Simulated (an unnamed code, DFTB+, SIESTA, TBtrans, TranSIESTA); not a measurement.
## 2,6-naphthalenedithiolate between two C chains (relaxed at zero bias, lead layers held): electron transport

Which level of theory is enough for the transmission of 2,6-naphthalenedithiolate between two C chains (relaxed at zero bias, lead layers held)? The current runs along the third cell vector; the first and last atoms are layers of the leads.

Main program and level: SIESTA 5.4.2, the unnamed code, TranSIESTA 5.4.2, TBtrans 5.4.2 and DFTB+ 25.1 with libNEGF; PBE, numerical atomic orbitals (DZP), PseudoDojo norm-conserving files converted to PSML; other levels are named step by step, in the first sound run; inputs show where later runs differ.

### Step 1. The starting structure

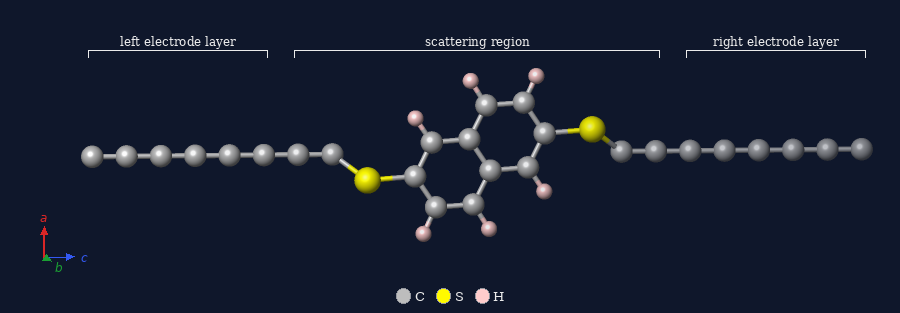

Start, viewed from the side, with the c axis across the page; carbon light grey, sulfur yellow, hydrogen pink.

The cell holds 34 atoms: 26 C, 2 S and 6 H. Its edges and angles: a = 12.323 Å, b = 9.000 Å, c = 29.984 Å, α = 90.0°, β = 90.0°, γ = 90.0°. Regions: left electrode layer, 6 atoms (6 C); scattering region, 22 atoms (14 C, 2 S and 6 H); right electrode layer, 6 atoms (6 C). Vacuum lies along a and b. The structure's axis is c.

### Step 2. Relaxation with the leads held

The cell was put together by a script, and a conductance hangs on how the channel binds, so the channel relaxes first, in a cell of fixed length. The input lists the atoms that are held; the electrode layers are among them, since they must match the electrode run.

Contents of RELAX.fdf:

```
SystemLabel RELAX
NumberOfAtoms 34
NumberOfSpecies 3
%block ChemicalSpeciesLabel
  1 6 C
  2 16 S
  3 1 H
%endblock ChemicalSpeciesLabel
LatticeConstant 1.0 Ang
%block LatticeVectors
  12.322619 0.000000 0.000000
  0.000000 9.000000 0.000000
  0.000000 0.000000 29.983662
%endblock LatticeVectors
AtomicCoordinatesFormat Ang
%block AtomicCoordinatesAndAtomicSpecies
  6.161309 4.500000 0.640000 1
  6.161309 4.500000 1.920000 1
  6.161309 4.500000 3.200000 1
  6.161309 4.500000 4.480000 1
  6.161309 4.500000 5.760000 1
  6.161309 4.500000 7.040000 1
  6.161309 4.500000 8.320000 1
  6.161309 4.500000 9.600000 1
  5.254557 5.394073 10.800389 2
  5.387759 5.386554 12.574839 1
  7.542473 5.399142 12.589621 3
  3.250000 5.400889 12.887198 3
  6.639885 5.390494 13.196815 1
  4.231897 5.394723 13.355010 1
  6.748294 5.390824 14.598199 1
  8.916217 5.400081 14.649317 3
  4.323612 5.394809 14.749182 1
  7.999005 5.394808 15.234481 1
  3.406400 5.400079 15.334346 3
  5.574323 5.390825 15.385464 1
  8.090719 5.394723 16.628653 1
  5.682731 5.390497 16.786848 1
  9.072616 5.400888 17.096465 3
  4.780143 5.399147 17.394042 3
  6.934857 5.386556 17.408824 1
  7.068057 5.394080 19.183274 2
  6.161309 4.500000 20.383662 1
  6.161309 4.500000 21.663662 1
  6.161309 4.500000 22.943662 1
  6.161309 4.500000 24.223662 1
  6.161309 4.500000 25.503662 1
  6.161309 4.500000 26.783662 1
  6.161309 4.500000 28.063662 1
  6.161309 4.500000 29.343662 1
%endblock AtomicCoordinatesAndAtomicSpecies
XC.Functional GGA
XC.Authors PBE
PAO.BasisSize DZP
PAO.EnergyShift 0.01 Ry
PAO.SplitNorm 0.15
Mesh.Cutoff 250 Ry
ElectronicTemperature 800 K
Spin non-polarized
MaxSCFIterations 100
SCF.MustConverge false
SCF.DM.Tolerance 0.0002
SCF.H.Tolerance 0.002 eV
SCF.Mixer.Method Pulay
SCF.Mixer.Weight 0.1
SCF.Mixer.History 10
WriteMullikenPop 1
%block kgrid.MonkhorstPack
  1 0 0 0.0
  0 1 0 0.0
  0 0 4 0.0
%endblock kgrid.MonkhorstPack
MD.TypeOfRun Broyden
MD.Steps 40
MD.MaxForceTol 0.05 eV/Ang
MD.MaxDispl 0.15 Ang
Geometry.Must.Converge false
WriteForces true
WriteMDXmol true
%block Geometry.Constraints
  atom [1 -- 6]
  atom [29 -- 34]
%endblock Geometry.Constraints
```

The run is started by

```
$ OMP_NUM_THREADS=1 mpirun -n 2 siesta RELAX.fdf > relax.out
```

The program printed:

```text
[set-up: chosen lines alone; mixer, timer, moment and ruler lines and repeats of a warning are left out throughout]
                           *  WELCOME TO SIESTA  *
reinit: Reading from file RELAX.fdf
reinit: System Label: RELAX
%block PAO.Basis                 # Define Basis set
# WARNING: This information might be incomplete!
C                     2                    # Species label, number of l-shells
 n=2   0   2                         # n, l, Nzeta
   4.484      3.048
   1.000      1.000
 n=2   1   2 P   1                   # n, l, Nzeta, Polarization, NzetaPol
   5.436      3.692
   1.000      1.000
S                     2                    # Species label, number of l-shells
 n=3   0   2                         # n, l, Nzeta
   4.449      3.085
   1.000      1.000
 n=3   1   2 P   1                   # n, l, Nzeta, Polarization, NzetaPol
   5.501      3.851
   1.000      1.000
H                     1                    # Species label, number of l-shells
 n=1   0   2 P   1                   # n, l, Nzeta, Polarization, NzetaPol
   5.233      3.529
   1.000      1.000
%endblock PAO.Basis
siesta: System type = chain
initatomlists: Number of atoms, orbitals, and projectors:     34   394   274
redata: Spin configuration                          = none
redata: Mesh Cutoff                                 =   250.0000 Ry
redata: Max. number of SCF Iter                     =      100
Total number of electrons:   122.000000
siesta: k-grid: Number of k-points = 3
  [ 1 -- 6 ]
  [ 29 -- 34 ]
                        Begin Broyden opt. move =      0
Attempting to read DM from file... Failed...
InitMesh: MESH = 120 x 90 x 288 = 3110400
InitMesh: Mesh cutoff (required, used) =   250.000   254.987 Ry
[...]
iscf     Eharris(eV)        E_KS(eV)     FreeEng(eV)     dDmax    Ef(eV) dHmax(eV)
   scf:    1    -4897.006974    -4905.992801    -4906.003729  1.932644 -5.719442 11.500484
   scf:    2    -4925.064947    -4920.331998    -4920.336048  0.196811 -5.502221  5.369992
   scf:    3    -4923.267868    -4921.911405    -4921.914955  0.025477 -5.339063  3.753034
   scf:    4    -4924.623399    -4923.751440    -4923.754560  0.065897 -4.808207  1.701418
   scf:    5    -4924.139567    -4923.999873    -4924.003242  0.029271 -4.518154  1.143958
   scf:    6    -4924.106038    -4924.092262    -4924.096011  0.017563 -4.396779  0.370150
   scf:    7    -4924.118671    -4924.112121    -4924.115882  0.005900 -4.366965  0.119574
   scf:    8    -4924.114794    -4924.114778    -4924.118573  0.002359 -4.358899  0.110583
   scf:    9    -4924.116005    -4924.115561    -4924.119344  0.000951 -4.358346  0.048969
   scf:   10    -4924.116328    -4924.116113    -4924.119888  0.001772 -4.362219  0.024222
   scf:   11    -4924.116249    -4924.116208    -4924.119992  0.000609 -4.363180  0.005231
   scf:   12    -4924.116206    -4924.116209    -4924.119997  0.000218 -4.363923  0.007053
[... 80 or more further cycles, with the geometry moves between them ...]
   scf:    5    -4925.655184    -4925.655181    -4925.658822  0.000044 -4.367382  0.002529
   scf:    6    -4925.655184    -4925.655183    -4925.658824  0.000037 -4.367197  0.001023
SCF Convergence by DM+H criterion
max |DM_out - DM_in|         :     0.0000374095
max |H_out - H_in|      (eV) :     0.0010226597
SCF cycle converged after 6 iterations
[...]
siesta: E_KS(eV) =            -4925.6552
[...]
Max    0.052362    constrained
[...]
Begin Broyden opt. move =     24
[...]
InitMesh: MESH = 120 x 90 x 288 = 3110400
InitMesh: Mesh cutoff (required, used) =   250.000   254.987 Ry
[...]
iscf     Eharris(eV)        E_KS(eV)     FreeEng(eV)     dDmax    Ef(eV) dHmax(eV)
   scf:    1    -4925.660574    -4925.658281    -4925.661845  0.002299 -4.367174  0.033534
   scf:    2    -4925.652129    -4925.656382    -4925.659927  0.001996 -4.363126  0.130178
   scf:    3    -4925.658582    -4925.658361    -4925.661923  0.001708 -4.366463  0.007038
   scf:    4    -4925.658368    -4925.658366    -4925.661928  0.000062 -4.366231  0.001513
SCF Convergence by DM+H criterion
max |DM_out - DM_in|         :     0.0000617940
max |H_out - H_in|      (eV) :     0.0015130721
SCF cycle converged after 4 iterations
[...]
siesta: E_KS(eV) =            -4925.6584
[...]
Max    0.050379    constrained
[...]
Begin Broyden opt. move =     25
[...]
InitMesh: MESH = 120 x 90 x 288 = 3110400
InitMesh: Mesh cutoff (required, used) =   250.000   254.987 Ry
[...]
iscf     Eharris(eV)        E_KS(eV)     FreeEng(eV)     dDmax    Ef(eV) dHmax(eV)
   scf:    1    -4925.672591    -4925.662986    -4925.666408  0.003480 -4.365331  0.065248
   scf:    2    -4925.621258    -4925.649850    -4925.653254  0.004634 -4.361646  0.423151
   scf:    3    -4925.664732    -4925.663308    -4925.666731  0.004066 -4.364921  0.006692
   scf:    4    -4925.663331    -4925.663323    -4925.666748  0.000089 -4.364898  0.004199
   scf:    5    -4925.663326    -4925.663325    -4925.666751  0.000043 -4.364867  0.002298
   scf:    6    -4925.663326    -4925.663325    -4925.666753  0.000048 -4.364801  0.000984
SCF Convergence by DM+H criterion
max |DM_out - DM_in|         :     0.0000483759
max |H_out - H_in|      (eV) :     0.0009836307
SCF cycle converged after 6 iterations
[...]
siesta: E_KS(eV) =            -4925.6633
[...]
Max    0.046282    constrained
[...]
outcoor: Relaxed atomic coordinates (Ang):
[...]
siesta: Final energy (eV):
siesta:  Band Struct. =   -1541.406782
siesta:       Kinetic =    3141.997933
siesta:       Hartree =    8740.525867
siesta:         Edftu =       0.000000
siesta:       Eso     =       0.000000
siesta:    Ext. field =       0.000000
siesta:         Exch. =   -1573.573730
siesta:         Corr. =    -145.043317
siesta:     Bulk bias =       0.000000
siesta:   Exch.-corr. =   -1718.617048
siesta:  Ion-electron =  -20304.517815
siesta:       Ion-ion =    5214.947738
siesta:       Ekinion =       0.000000
siesta: D3 dispersion =       0.000000
siesta:         Total =   -4925.663325
siesta:         Fermi =      -4.364801
[...]
WARNING: BASIS_ENTHALPY and BASIS_HARRIS_ENTHALPY files are deprecated. They will be removed in future releases.
[...]
Job completed
Job completed
```

It took 16 min on 2 MPI ranks of Intel Xeon at 2.50GHz (Skylake/Cascade Lake), shared host; peak memory 0.82 GiB.

The steps of the relaxation (22 of 25):

```
step  energy less that of the first step (eV)
   1                                   0.0000
   2                                  -0.6319
   3                                  -0.8965
   4                                  -1.0603
   6                                  -1.2000
   7                                  -1.2331
   8                                  -1.3016
   9                                  -1.3377
  10                                  -1.3694
  11                                  -1.4180
  12                                  -1.4661
  14                                  -1.4867
  15                                  -1.4933
  16                                  -1.5051
  17                                  -1.5113
  18                                  -1.5136
  19                                  -1.5163
  20                                  -1.5215
  22                                  -1.5293
  23                                  -1.5330
  24                                  -1.5390
  25                                  -1.5422
```

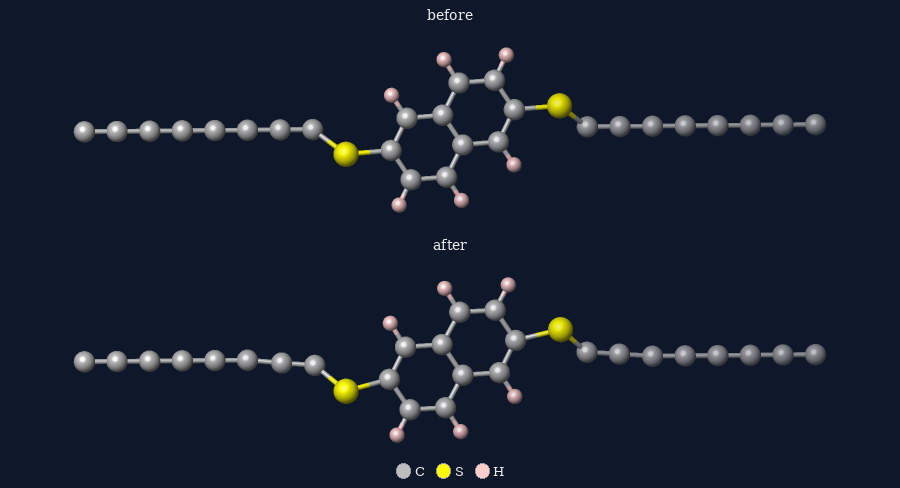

Before and after, at one scale.

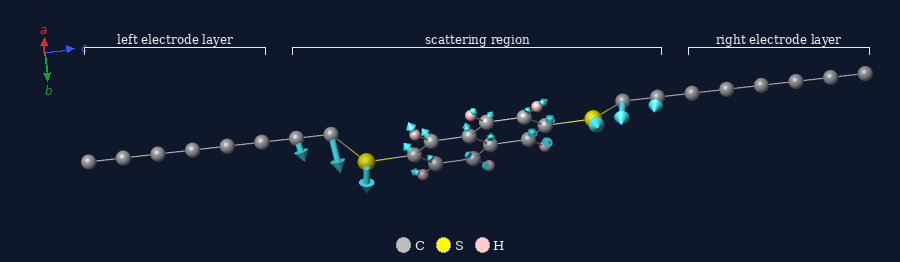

Displacements in the relaxation, exaggerated; the longest in the cell stands for 0.36 Å.

The atoms that moved most (Å):

```csv
atom,dx,dy,dz,length
C8,-0.205,0.291,0.048,0.359
C27,0.205,0.291,-0.048,0.359
S26,0.257,0.178,0.020,0.313
S9,-0.257,0.178,-0.020,0.313
C28,0.109,0.161,-0.046,0.200
C7,-0.109,0.161,0.046,0.200
H24,-0.071,-0.076,0.039,0.111
H11,0.071,-0.076,-0.039,0.111
```

This step gave:

- free energy: -4925.6668 eV
- Fermi energy: -4.365 eV
- orbitals: 394
- largest force component on a free atom: 0.04628 eV/Å
- geometry steps: 26

The path lists 25 of the run's 26 geometries; the energy of the last one is missing from the table. From the first geometry to the last the energy changes by -1.55 eV.

[end of part 1 of 5]

[Logs are printed without paths, hosts, clocks, repeated set-up lines and the standing remarks that a program may print on its own settings, such as how far it seeks lower states.]

[Hosts, paths, dates, database ids (printed as entryN), source tags and the programs' standing remarks are cut or masked in the printed files.]

[The hand estimate by Mott's formula is printed only where it lies within 25 % of the full integral.]
